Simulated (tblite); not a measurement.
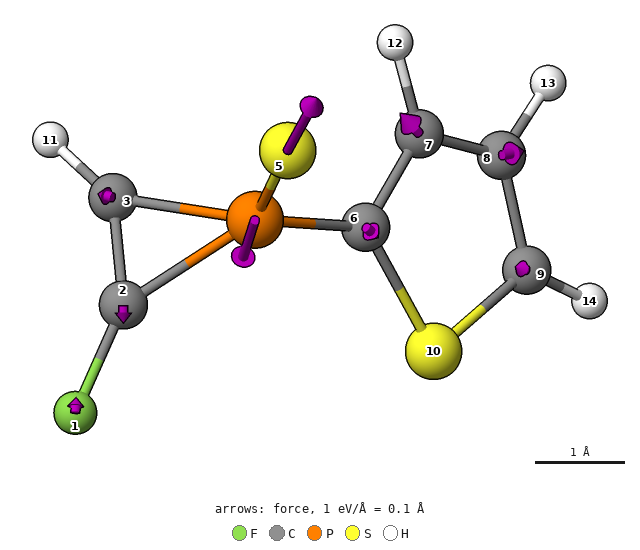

Starting geometry of C$_{6}$H$_{4}$FPS$_{2}$ with the computed forces as purple arrows. A ball-and-stick model, seen at a tilt.

All numbers below come from GFN2-xTB geometry optimisation, gas phase (tblite). 

**What follows when this structure is relaxed?**

It isn't relaxed: the largest force vector, on an S atom, is 13.46 eV/Å. The final displacements have little in common with the starting forces (cosine between the two patterns 0.04). The atom that moves furthest after the best rigid fit is an S atom (1.34 Å). By element the largest moves are S 1.34 Å, H 1.26 Å, F 0.75 Å, C 0.57 Å, P 0.55 Å. Near-neighbour distances that change, for instance: P–S 1.725 → 1.928 Å, C–C 1.345 → 1.407 Å, C–S 1.789 → 1.735 Å, C–P 1.779 → 1.829 Å. Bond angles that change, for instance: F–C–C 149.5° → 136.9°, F–C–P 142.9° → 153.8°, C–P–C 119.5° → 109.1°. Among other motions, torsion angles change about C–P by about 70°. The energy falls by 2.065 eV in 95 geometry steps.
